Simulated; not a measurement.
Single-point calculation, with input and output: Mo₄SeS₈ (part 1 of 2)

System: Mo₄SeS₈ (slab, 13 atoms in the cell).
Method: DFT PBE+D3(BJ), scalar-relativistic, plane waves, PAW, PAW set soft_1, spin-polarised.

Figures and captions count atoms from 1; the log counts them from 0 in places.

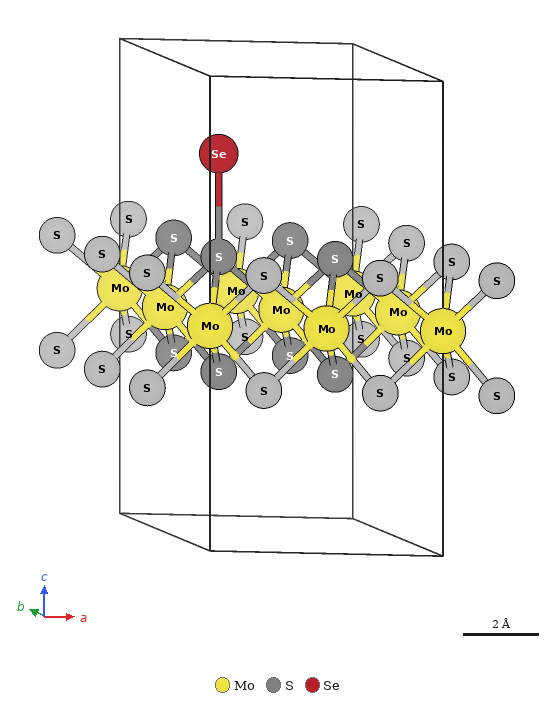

Fig. 1: The input geometry (ball-and-stick view of the cell of the calculation, with the vacuum cut short, seen slightly off an axis; neighbours outside the cell are drawn fainter). An atom can appear more than once, as a periodic image. Near neighbours in the periodic cell (some may lie outside the picture): Mo has 6 S at 2.40 Å; S has 3 Mo at 2.40 Å and 1 Se at 2.81 Å; S has 3 Mo at 2.40 Å; Se has 1 S at 2.81 Å.

## The input
```yaml
crystal:
  lattice:
    - [6.3080736968, 0.0, 0.0]
    - [-3.1540368484, 5.4629520704, 0.0]
    - [0.0, 0.0, 20.1349133952]
  atoms:
    - { symbol: Mo, position: [0.0, 0.0, 0.2765076059] }
    - { symbol: Mo, position: [0.0, 0.5, 0.2765076059] }
    - { symbol: Mo, position: [0.5, 0.0, 0.2765076059] }
    - { symbol: Mo, position: [0.5, 0.5, 0.2765076059] }
    - { symbol: S, position: [0.1666666667, 0.3333333333, 0.3543553059] }
    - { symbol: S, position: [0.1666666667, 0.8333333333, 0.3543553059] }
    - { symbol: S, position: [0.6666666667, 0.3333333333, 0.3543553059] }
    - { symbol: S, position: [0.6666666667, 0.8333333333, 0.3543553059] }
    - { symbol: S, position: [0.1666666667, 0.3333333333, 0.1986599059] }
    - { symbol: S, position: [0.1666666667, 0.8333333333, 0.1986599059] }
    - { symbol: S, position: [0.6666666667, 0.3333333333, 0.1986599059] }
    - { symbol: S, position: [0.6666666667, 0.8333333333, 0.1986599059] }
    - { symbol: Se, position: [0.1666666667, 0.3333333333, 0.4939138898], spin: 2.0 }
basis:
  ecutwfc: 420
kpoints:
  mp_grid: { grid: [6, 6, 1] }
hamiltonian:
  xc: pbe
  pseudopotentials: { kind: paw, paw: { folder: soft_1 } }
  dispersion: d3bj
scf:
  occupations: { method: gaussian, width: 0.05 }
output:
  forces: true
  eigenvalues: true
  populations: true
  write_density: true
  write_potential: true
  elf: true
  volumetric_format: npy
magnetization:
  spin_polarized: true
efield:
  axis: 3
  dipole_correction: true
  ramp_width: 0.04
```

Hardware: 4 threads of Arm Neoverse N1, 98 GiB of memory available, shared host.

Run as:
```bash
dft run input.yaml --threads 4 --pin off --max-ram 12288MiB --backend cpu --events-out ev --progress --plain --runs-dir out
```

## Output
```
Engine: dft, aarch64-unknown-linux-gnu
Pseudopotentials: kind: paw
Pseudopotential: Mo, paw, valence charge 14, recommended cutoff 420 eV (normal), [file]
Pseudopotential: S, paw, valence charge 6, recommended cutoff 420 eV (normal), [file]
Pseudopotential: Se, paw, valence charge 16, recommended cutoff 420 eV (normal), [file]
Functional definition: PBE
  parameter kappa = 0.804
  parameter beta = 0.06672455060314922
  exchange = pbe_x(kappa = kappa, mu = beta*pi^2/3)
  correlation = pbe_c(beta = beta)
Crystal: 13 atoms, lattice volume = 693.863 Å³
Basis set: ecut = 420 eV, 13555 PW (Γ), exchange–correlation on 90×90×270 points (8 copies of the dense FFT grid, shifted against one another)
Bands: 74, of which v1, the nominal top of the filled ones, is band 60 counted from 1 (59 counted from 0)
Symmetry: 6 space group operations
k-points: 7 of 36 (time reversal used)
Non-local potential: Mo, projectors of the file, l = 0: 3, l = 1: 2, l = 2: 2, l = 3: 1
Non-local potential: S, projectors of the file, l = 0: 2, l = 1: 2, l = 2: 1
Non-local potential: Se, projectors of the file, l = 0: 2, l = 1: 2, l = 2: 3, l = 3: 1
PAW form: soft (Blöchl's): semilocal exchange-correlation on the pseudo side does not see the compensation charge
PAW one-centre angular grid: Mo, 590 points (default); XC on 64 Gauss nodes
PAW one-centre angular grid: S, 110 points (default); XC on 64 Gauss nodes
PAW one-centre angular grid: Se, 590 points (default); XC on 64 Gauss nodes
Initial density: superposition of atomic densities (neutral atoms: chi_scale 0, normalization atom)
Starting moments: Σ|m| = 2 μB on 1 of 13 sites
Initial wavefunctions: pseudopotential atomic-orbital guess
Functional: x = pbe(κ = 0.804, μ = 0.2195149727645171), c = pbe(β = 0.06672455060314922)
SCF iter   1: F=—  HF=-32527.754197 eV  |F-HF|=—  |Δ(HF+E_count)|=         —  Δρ=2.47e-2 (↑2.44e-2 ↓2.47e-2)  dr2=2.56e1  dr2_m=1.72e-2  M=1.994 μB ∫|m|=2.024 μB  β_m=1.00  ethr=3.10e-3  p=0.000 e·Å  D=4.13e-6 V/Å  ΔV_dip=-0.00 eV  dr2_dipole=5.97e-3  V_vac-E_F(+/−)=5.70/5.70 eV  ⟨swp⟩=9.6  Hψ=5398  notcnv=0
Mixer restart at iter 1: flushing history
efield: sawtooth ramp at fractional position 0.8263 (placed from the atoms, in the widest stretch of the axis that holds none; the zero of the levels goes with the place), width 0.0400; the density the first Hamiltonian is built on has a dipole p = 0.000 e·Å; the dipole correction subtracts the counter field D = 4.13e-6 V/Å, which shifts the + side's vacuum level by -0.00 eV against the − side's; the planar-averaged density in the ramp window peaks in size at 3.6e-6 e/Å³
preconditioner: auto → LDOS  [metal: Δε(μ)=0.017 eV  Ē_g=8.419 eV  σ=0.050 eV  W_gap=0.19  n_scr=96 (ndim 8)  ℏωp=12.4 eV  f_vac=0.604  D(μ)=13.68/eV (n_scr^D=66)]
spin=Collinear: LDOS preconditioning applied to the charge; magnetization (m = ρ↑ − ρ↓) channel mixes plain (no charge-response kernel on spin).
SCF iter   2: F=—  HF=-32522.852068 eV  |F-HF|=—  |Δ(HF+E_count)|=    4.90e0  Δρ=9.33e-3 (↑9.25e-3 ↓9.33e-3)  dr2=4.44e0  dr2_m=8.78e-4  M=1.947 μB ∫|m|=1.984 μB  β_m=0.30  ethr=3.10e-3  p=0.161 e·Å  D=4.20e-2 V/Å  ΔV_dip=-0.85 eV  dr2_dipole=4.32e-1  V_vac-E_F(+/−)=5.78/6.62 eV  ⟨swp⟩=3.6  Hψ=2300  notcnv=0  defer=93
density mixer auto → msr1: a metal under ldos (density of states about μ 0.50 of a free-electron gas's, 96 screened modes)
SCF iter   3: F=—  HF=-32522.293081 eV  |F-HF|=—  |Δ(HF+E_count)|=   5.59e-1  Δρ=6.78e-3 (↑6.71e-3 ↓6.78e-3)  dr2=1.53e0  dr2_m=7.53e-4  M=1.951 μB ∫|m|=1.988 μB  β_m=0.30  ethr=3.10e-3  p=-0.071 e·Å  D=-1.85e-2 V/Å  ΔV_dip=0.37 eV  dr2_dipole=2.09e-2  V_vac-E_F(+/−)=5.76/5.39 eV  ⟨swp⟩=3.0  Hψ=1728  notcnv=0  defer=100
SCF iter   4: F=—  HF=-32522.123455 eV  |F-HF|=—  |Δ(HF+E_count)|=   1.70e-1  Δρ=3.86e-3 (↑3.83e-3 ↓3.86e-3)  dr2=3.06e-1  dr2_m=1.60e-4  M=1.943 μB ∫|m|=1.983 μB  β_m=0.38  ethr=1.27e-3  p=-0.049 e·Å  D=-1.29e-2 V/Å  ΔV_dip=0.26 eV  dr2_dipole=6.58e-3  V_vac-E_F(+/−)=5.76/5.50 eV  ⟨swp⟩=3.0  Hψ=1537  notcnv=0  defer=100
SCF iter   5: F=—  HF=-32522.113781 eV  |F-HF|=—  |Δ(HF+E_count)|=   9.67e-3  Δρ=1.96e-3 (↑1.96e-3 ↓1.94e-3)  dr2=1.89e-1  dr2_m=2.54e-5  M=1.957 μB ∫|m|=1.998 μB  β_m=0.34  ethr=2.55e-4  p=-0.044 e·Å  D=-1.16e-2 V/Å  ΔV_dip=0.23 eV  dr2_dipole=2.51e-2  V_vac-E_F(+/−)=5.75/5.52 eV  ⟨swp⟩=3.1  Hψ=1742  notcnv=0  defer=95
SCF iter   6: F=—  HF=-32522.097649 eV  |F-HF|=—  |Δ(HF+E_count)|=   1.61e-2  Δρ=6.46e-4 (↑6.46e-4 ↓6.36e-4)  dr2=1.58e-2  dr2_m=2.76e-5  M=1.964 μB ∫|m|=2.007 μB  β_m=0.39  ethr=1.58e-4  p=-0.074 e·Å  D=-1.94e-2 V/Å  ΔV_dip=0.39 eV  dr2_dipole=1.29e-3  V_vac-E_F(+/−)=5.75/5.35 eV  ⟨swp⟩=2.5  Hψ=1460  notcnv=0  defer=95
SCF iter   7: F=—  HF=-32522.098248 eV  |F-HF|=—  |Δ(HF+E_count)|=   5.99e-4  Δρ=2.19e-4 (↑2.19e-4 ↓1.77e-4)  dr2=4.49e-3  dr2_m=3.94e-5  M=1.975 μB ∫|m|=2.018 μB  β_m=0.52  ethr=1.31e-5  p=-0.074 e·Å  D=-1.94e-2 V/Å  ΔV_dip=0.39 eV  dr2_dipole=1.55e-3  V_vac-E_F(+/−)=5.74/5.35 eV  ⟨swp⟩=2.3  Hψ=1567  notcnv=0  defer=91
SCF iter   8: F=—  HF=-32522.098223 eV  |F-HF|=—  |Δ(HF+E_count)|=   2.45e-5  Δρ=1.17e-4 (↑1.17e-4 ↓1.07e-4)  dr2=1.09e-3  dr2_m=8.60e-6  M=1.987 μB ∫|m|=2.031 μB  β_m=0.56  ethr=3.74e-6  p=-0.082 e·Å  D=-2.14e-2 V/Å  ΔV_dip=0.43 eV  dr2_dipole=2.83e-4  V_vac-E_F(+/−)=5.75/5.32 eV  ⟨swp⟩=2.5  Hψ=1550  notcnv=0  defer=91
SCF iter   9: F=—  HF=-32522.098068 eV  |F-HF|=—  |Δ(HF+E_count)|=   1.56e-4  Δρ=4.24e-5 (↑4.24e-5 ↓4.18e-5)  dr2=9.92e-5  dr2_m=2.57e-6  M=1.991 μB ∫|m|=2.036 μB  β_m=0.58  ethr=9.09e-7  p=-0.086 e·Å  D=-2.24e-2 V/Å  ΔV_dip=0.45 eV  dr2_dipole=3.94e-5  V_vac-E_F(+/−)=5.75/5.30 eV  ⟨swp⟩=2.1  Hψ=1377  notcnv=0  defer=91
SCF iter  10: F=—  HF=-32522.098064 eV  |F-HF|=—  |Δ(HF+E_count)|=   4.08e-6  Δρ=2.22e-5 (↑2.22e-5 ↓2.12e-5)  dr2=2.29e-5  dr2_m=2.96e-7  M=1.992 μB ∫|m|=2.037 μB  β_m=0.60  ethr=8.27e-8  p=-0.088 e·Å  D=-2.29e-2 V/Å  ΔV_dip=0.46 eV  dr2_dipole=2.35e-6  V_vac-E_F(+/−)=5.76/5.30 eV  ⟨swp⟩=2.0  Hψ=1552  notcnv=0  defer=91
SCF iter  11: F=—  HF=-32522.098069 eV  |F-HF|=—  |Δ(HF+E_count)|=   5.28e-6  Δρ=1.45e-5 (↑1.45e-5 ↓1.43e-5)  dr2=1.91e-5  dr2_m=6.53e-8  M=1.993 μB ∫|m|=2.037 μB  β_m=0.53  ethr=1.91e-8  p=-0.089 e·Å  D=-2.31e-2 V/Å  ΔV_dip=0.47 eV  dr2_dipole=4.68e-6  V_vac-E_F(+/−)=5.76/5.30 eV  ⟨swp⟩=2.0  Hψ=1564  notcnv=0  defer=91
SCF iter  12: F=—  HF=-32522.098069 eV  |F-HF|=—  |Δ(HF+E_count)|=   2.81e-7  Δρ=7.90e-6 (↑7.90e-6 ↓7.05e-6)  dr2=5.54e-6  dr2_m=3.11e-8  M=1.993 μB ∫|m|=2.037 μB  β_m=0.51  ethr=1.59e-8  p=-0.090 e·Å  D=-2.34e-2 V/Å  ΔV_dip=0.47 eV  dr2_dipole=1.41e-7  V_vac-E_F(+/−)=5.76/5.29 eV  ⟨swp⟩=2.0  Hψ=1358  notcnv=0  defer=91
SCF iter  13: F=—  HF=-32522.098069 eV  |F-HF|=—  |Δ(HF+E_count)|=   5.85e-7  Δρ=3.65e-6 (↑3.65e-6 ↓3.21e-6)  dr2=8.72e-7  dr2_m=7.69e-9  M=1.993 μB ∫|m|=2.037 μB  β_m=0.53  ethr=4.62e-9  p=-0.090 e·Å  D=-2.34e-2 V/Å  ΔV_dip=0.47 eV  dr2_dipole=6.85e-8  V_vac-E_F(+/−)=5.77/5.29 eV  ⟨swp⟩=2.0  Hψ=1281  notcnv=0  defer=91
SCF iter  14: F=—  HF=-32522.098069 eV  |F-HF|=—  |Δ(HF+E_count)|=   1.20e-7  Δρ=2.28e-6 (↑2.28e-6 ↓2.18e-6)  dr2=6.49e-7  dr2_m=1.48e-9  M=1.993 μB ∫|m|=2.037 μB  β_m=0.45  ethr=7.27e-10  p=-0.090 e·Å  D=-2.35e-2 V/Å  ΔV_dip=0.47 eV  dr2_dipole=5.34e-8  V_vac-E_F(+/−)=5.77/5.29 eV  ⟨swp⟩=2.4  Hψ=1518  notcnv=0  defer=91
SCF iter  15: F=-32522.098069 eV  HF=-32522.098069 eV  |F-HF|=8.41e-9  |Δ(HF+E_count)|=   2.07e-8  Δρ=1.03e-6 (↑1.03e-6 ↓1.03e-6)  dr2=5.85e-8  dr2_m=4.28e-10  M=1.993 μB ∫|m|=2.037 μB  ethr=8.33e-11  p=-0.090 e·Å  D=-2.35e-2 V/Å  ΔV_dip=0.47 eV  dr2_dipole=2.98e-10  V_vac-E_F(+/−)=5.77/5.29 eV  ⟨swp⟩=19.3  Hψ=9551  notcnv=0
SCF 1 converged in 15 iterations: F = -32522.098069 eV  dr2 = 5.85e-8
  greatest PAW one-centre occupation: 1.000 electrons in one spin orbital (limit 2), on the Se atom at site 12 (counted from 0), in its partial waves of l = 2
```

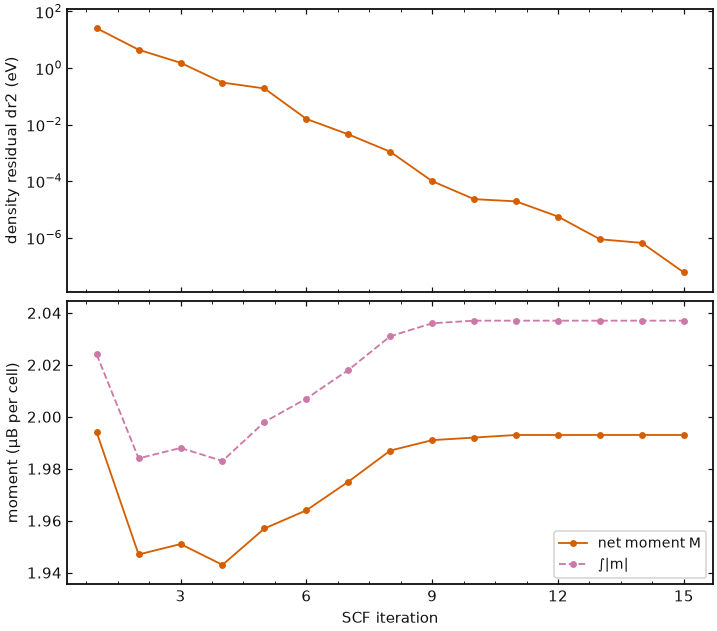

Fig. 2: Convergence of the self-consistent field: density residual dr2 and magnetic moment against the SCF iteration. The residual falls at every step. The net moment stays at 2.0 μB per cell.

```
WARN: The output density's exchange-correlation potential varies sharply where the density is thin. Do not read a vacuum level from v_tot or v_xc, or from such a field of the output density. On a cell that repeats whose density bears no net charge and no dipole along the vacuum's axis use v_es (v_loc + v_h of the components); under efield.dipole_correction with no amplitude use v_es + v_field, which holds any external_charges[].barrier, or the levels of the report's work_function block, which leave it out; under a non-zero efield.amplitude the vacuum is tilted and has no level; on a cell that repeats and bears such a dipole with no correction it is tilted too, and efield.dipole_correction with no amplitude gives each side of its ramp a level where efield: is served; in a cell that repeats whose density bears a net charge (total_charge, or a fill off its count) it is curved and has none; of a slab under crystal.periodic whose density bears no net charge use v_es, which has a level on each side, short of where the two are joined; of another it falls or rises all the way out and has none; of a slab beside external_charges read slab_vacuum_level instead, which it has where they leave it neutral. The grid or the basis barely resolves most such structure, and the values can differ between equally converged runs; as a rule a tighter scf.convergence.dr2_threshold does not remove it. Where the density itself ripples (under the LDA too) a higher basis.ecutwfc lessens it. The files hold the spikes' plane waves up to the density's cutoff. Files: v_tot_of_output_density and the like, and their columns of v_z.tsv (output.write_potential); v_xc_of_output_density and the like, and their columns of v_comp_z.tsv (output.write_potential_components). Measured: with its Gaussian average of σ = 0.25 Å subtracted twice, the exchange-correlation potential is over 0.1 eV at 3924 of the grid points where the equally averaged density (valence and model cores) is under 1e-3 e/Å³, and 1.09 eV at the most among them, at an averaged density of 8.2e-4 e/Å³. The input density's (outcome.potential() and, of a run that writes arrays, v_tot and v_xc) is over 0.1 eV, so measured, at 4096 points of its own thin density, 1.09 eV at the most. See output.write_potential in the manual, Limitations
SCF converged after 15 iterations
Magnetization: 1.9927 μB (60.9964 up, 59.0036 down)
Absolute magnetization: 2.0130 μB (∫|ρ↑−ρ↓|, with the PAW one-centre terms)
Spin contamination: 0.0116 ħ² per cell (⟨S²⟩ above its minimum at these occupations)
Per-site moments (μB) at R_I (Å): [(0.025218735486448898, 0.991108258078796), (0.025218735486448828, 0.991108258078796), (0.001480766029654035, 0.991108258078796), (0.0252187354864488, 0.991108258078796), (0.08131956701967408, 0.991108258078796), (0.011396233407336908, 0.991108258078796), (0.011396233407336745, 0.9911082580787961), (0.011396233407336885, 0.991108258078796), (0.00539577296969451, 0.9911082580787963), (0.0002728470033903208, 0.9911082580787963), (0.0002728470033902761, 0.9911082580787965), (0.00027284700339025953, 0.9911082580787963), (1.1411002753031536, 1.1591250001580926)]
Free energy (F): -32522.098069 eV
Harris-Foulkes:  -32522.098069 eV  (|F-HF|=8.41e-9)
Internal energy: -32522.080576 eV  (E = F + TS)
E sigma→0 (E₀):  -32522.089323 eV
Entropy (-TS):   -0.017493 eV (-1.346 meV/atom)
Fermi energy:    -0.053657 eV
Dipole field:    D = -0.023527 V/Å  (p = -0.090213 e·Å, saw-weighted, corrected)
Work function:   Φ+ = 5.7678 eV   Φ− = 5.2941 eV
Levels:          The Fermi level and band energies are counted from a zero that moves with the ramp; work functions are not
--- Per-component energies (eV) ---
  E_band       = -2259.021321
  E_kinetic    = 2645.901145
  E_local      = -71270.395284  (includes V_loc(G=0)·N_el)
  E_nonlocal   = 514.165824
  E_hartree    = 34193.618984
  E_xc         = -1500.421415
  E_vxc        = -1629.793492  (∫ρ·V_xc dr)
  E_paw        = -19845.232399  (= ΣΔE_a)
  E_vpaw       = -903.824697  (= ΣTr[D̂ρ^β])
  E_aug_tail   = -0.000198  (compensation charges beyond the density's cutoff)
  E_efield     = 0.001061  (sawtooth field / dipole correction)
  E_vefield    = -2.316672  (∫n·V_field dr)
  E_ewald      = 22744.396673
  E_disp       = -4.114968  (pairwise vdW)
  E_smearing   = -0.017493  (= −TS)
  E_closure    = 0.000000  (closes the sum)
  Σ components = -32522.098069   (vs F -32522.098069, Δ=0.00e0)
```
